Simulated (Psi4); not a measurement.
**DSD-PBEP86/def2-TZVPPD (density fitting for correlation) run of BeF2 (SMILES [F][Be][F])**

Aim: the vertical electron affinity of BeF2 at DSD-PBEP86/def2-TZVPPD (density fitting for correlation), from 2 runs. Input form: a Python script.

The results are computed with Psi4 1.11.

### 1 Starting point

The species is BeF2 (3 atoms), meant as a singlet with charge 0. SMILES: `[F][Be][F]`. The shape comes from GFN2-xTB, which is rough for such elements, and wasn't checked as a minimum.

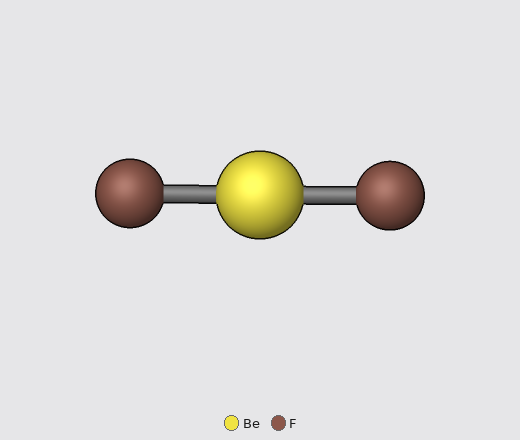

The structure, seen from a chosen angle (beryllium yellow, fluorine brown).

### 2 The energy at DSD-PBEP86/def2-TZVPPD (density fitting for correlation)

The input, run.py:

```python
import psi4

psi4.set_memory('1600 MB')
psi4.set_num_threads(1)
psi4.set_output_file('psi4.out', False)

m = psi4.geometry("""
0 1
Be    -0.00540462    -0.00309915    -0.00041574
F     -0.02834589    -0.03688745     2.58658153
F      0.03375051     0.03996771    -2.58616579
units bohr
symmetry c1
""")

psi4.set_options({
    'basis': 'def2-TZVPPD',
    'puream': True,
    'e_convergence': 1e-09,
    'd_convergence': 1e-08,
    'scf_type': 'pk',
    'dft_radial_points': 99,
    'dft_spherical_points': 590,
    'num_frozen_docc': 2,
})

result, w = psi4.energy("dsd-pbep86", molecule=m, return_wfn=True)
print('E =', round(result, 9))
```

Started as:

```bash
python run.py
```

psi4.out:

```text
[...]
  Running in c1 symmetry.
[...]
  Nuclear repulsion =   43.489081251038797
[...]
  Multiplicity = 1
[...]
  Nalpha       = 11
  Nbeta        = 11
[...]
    Number of basis functions: 102
[...]
   @RKS iter   1:  -213.98458889224429   -9.82953e-01   6.20615e-03 ADIIS/DIIS
[...]
   @RKS iter   9:  -214.10956958055695   -2.10889e-11   5.43961e-09 DIIS
[...]
    Orbital Energies [Eh]
    ---------------------
    Doubly Occupied:
       1A    -25.716291     2A    -25.716202     3A     -4.495550
       4A     -1.438944     5A     -1.430051     6A     -0.634929
       7A     -0.621245     8A     -0.586409     9A     -0.586409
      10A     -0.561986    11A     -0.561986
[...]
  @RKS Final Energy:  -214.10956958055695
   => Energetics <=
    Nuclear Repulsion Energy =             43.4890812510387974
    One-Electron Energy =                -385.6448540894471080
    Two-Electron Energy =                 134.8451211523660902
    DFT Exchange-Correlation Energy =      -6.7989178945147186
    Empirical Dispersion Energy =           0.0000000000000000
    VV10 Nonlocal Energy =                  0.0000000000000000
    Total Energy =                       -214.1095695805569505
[...]
 Multipole Moments:
 ------------------------------------------------------------------------------------
     Multipole            Electronic (a.u.)      Nuclear  (a.u.)        Total (a.u.)
 ------------------------------------------------------------------------------------
 L = 1.  Multiply by 2.5417464519 to convert [e a0] to [Debye]
 Dipole X            :          0.0130578           -0.0020331            0.0110247
 Dipole Y            :         -0.0011448            0.0001357           -0.0010090
 Dipole Z            :          0.0000000           -0.0000000            0.0000000
 Magnitude           :                                                    0.0110708
[...]
```

The script printed:

```text
E = -214.408315133
```

It took 11 s on 1 thread of Intel Xeon Platinum 8259CL at 2.50GHz (Skylake/Cascade Lake), shared host; peak memory 0.63 GiB.

### 3 The doublet anion, same level

The input, bef2.xyz:

```xyz
3
BeF2
Be    -0.002860    -0.001640    -0.000220
F     -0.015000    -0.019520     1.368760
F      0.017860     0.021150    -1.368540
```

The input, job.py:

```python
import psi4

psi4.set_memory(1600000000)
psi4.set_num_threads(1)
psi4.set_output_file('bef2.out', False)

with open('bef2.xyz') as f:
    atoms = ''.join(f.readlines()[2:])
geom = psi4.geometry('-1 2\n' + atoms + 'symmetry c1\nno_reorient\nno_com')

options = {'basis': 'def2-TZVPPD', 'reference': 'uks', 'puream': True, 'e_convergence': 1e-09, 'd_convergence': 1e-08, 'scf_type': 'pk', 'dft_radial_points': 99, 'dft_spherical_points': 590, 'num_frozen_docc': 2, 'maxiter': 200}
psi4.set_options(options)

E = psi4.energy('DSD-PBEP86')
print('E =', round(E, 9))
for k, v in sorted(psi4.core.scalar_variables().items()):
    print(f'{k:45s} {v:18.10f}')
```

Started as:

```bash
python job.py
```

bef2.out:

```text
[...]
  Running in c1 symmetry.
[...]
  Nuclear repulsion =   43.489081223985373
[...]
  Multiplicity = 2
[...]
  Nalpha       = 12
  Nbeta        = 11
[...]
    Number of basis functions: 102
[...]
   @UKS iter   1:  -213.90735330380150   -9.05718e-01   6.65786e-03 DIIS/ADIIS
[...]
   @UKS iter  14:  -214.08448126662412   -4.47642e-11   2.95717e-09 DIIS
[...]
   @S^2 Observed:                7.506661379E-01
[...]
    Orbital Energies [Eh]
    ---------------------
    Alpha Occupied:
       1A    -25.529397     2A    -25.529325     3A     -4.296615
       4A     -1.253403     5A     -1.244642     6A     -0.450820
       7A     -0.437134     8A     -0.399670     9A     -0.399669
      10A     -0.374629    11A     -0.374628    12A      0.040901
    Alpha Virtual:
      13A      0.142674    14A      0.142677    15A      0.148680
      16A      0.245116    17A      0.286645    18A      0.292745
      19A      0.292783    20A      0.295888    21A      0.295927
      22A      0.301872    23A      0.346508    24A      0.346510
      25A      0.364371    26A      0.534544    27A      0.534573
[...]
  @UKS Final Energy:  -214.08448126662412
   => Energetics <=
    Nuclear Repulsion Energy =             43.4890812239853730
    One-Electron Energy =                -389.7377361875227280
    Two-Electron Energy =                 138.9969585782138211
    DFT Exchange-Correlation Energy =      -6.8327848813005589
    Empirical Dispersion Energy =           0.0000000000000000
    VV10 Nonlocal Energy =                  0.0000000000000000
    Total Energy =                       -214.0844812666241239
[...]
 Multipole Moments:
 ------------------------------------------------------------------------------------
     Multipole            Electronic (a.u.)      Nuclear  (a.u.)        Total (a.u.)
 ------------------------------------------------------------------------------------
 L = 1.  Multiply by 2.5417464519 to convert [e a0] to [Debye]
 Dipole X            :          0.0406891            0.0270231            0.0677122
 Dipole Y            :          0.0234560            0.0153257            0.0387817
 Dipole Z            :         -0.0001720            0.0020787            0.0019067
 Magnitude           :                                                    0.0780551
[...]
```

On the terminal:

```text
E = -214.388372449
CURRENT ENERGY                                   -214.3883724491
CURRENT REFERENCE ENERGY                         -214.0844812666
DD SOLVATION ENERGY                                 0.0000000000
DFT FUNCTIONAL TOTAL ENERGY                      -214.0844812666
DFT TOTAL ENERGY                                 -214.3883724491
DFT VV10 ENERGY                                     0.0000000000
DFT XC ENERGY                                      -6.8327848813
DOUBLE-HYBRID CORRECTION ENERGY                    -0.3038911824
DSD-PBEP86 DOUBLE-HYBRID CORRECTION ENERGY         -0.3038911824
DSD-PBEP86 TOTAL ENERGY                          -214.3883724491
GRID ELECTRONS ALPHA                               11.9999999835
GRID ELECTRONS BETA                                10.9999999810
GRID ELECTRONS TOTAL                               22.9999999645
NUCLEAR REPULSION ENERGY                           43.4890812240
ONE-ELECTRON ENERGY                              -389.7377361875
PCM POLARIZATION ENERGY                             0.0000000000
PE ENERGY                                           0.0000000000
SCF ITERATION ENERGY                             -214.0844812666
SCF ITERATIONS                                     14.0000000000
SCF TOTAL ENERGY                                 -214.0844812666
TWO-ELECTRON ENERGY                               138.9969585782
XC GRID RADIAL POINTS                              99.0000000000
XC GRID SPHERICAL POINTS                          590.0000000000
XC GRID TOTAL POINTS                           171391.0000000000
```

It took 20 s on 1 thread of Intel Xeon Platinum 8259CL at 2.50GHz (Skylake/Cascade Lake), shared host; peak memory 0.63 GiB.

### 4 Outcome

Level: DSD-PBEP86/def2-TZVPPD (density fitting for correlation), 2 core orbitals frozen.

```
                                                               quantity          value
                                             singlet BeF2: total energy  -214.40832 Eh
                        singlet BeF2: HOMO energy (SCF part's orbitals)      -15.29 eV
                        singlet BeF2: LUMO energy (SCF part's orbitals)        0.39 eV
                      singlet BeF2: HOMO–LUMO gap (SCF part's orbitals)       15.68 eV
                                            doublet anion: total energy  -214.38837 Eh
doublet anion: HOMO energy (SCF part's orbitals) (highest over α and β)        1.11 eV
 doublet anion: LUMO energy (SCF part's orbitals) (lowest over α and β)        3.88 eV
                                                    doublet anion: ⟨S²⟩          0.751
                      vertical electron affinity (to the doublet anion)      -0.543 eV
```

In words: The anion lies 0.54 eV (52.4 kJ/mol) above the neutral: the electron isn't bound at this level, and such a value depends on the basis. The HOMO (doublet anion) lies at positive energy, 1.11 eV; only total energies tell whether the electron is bound.
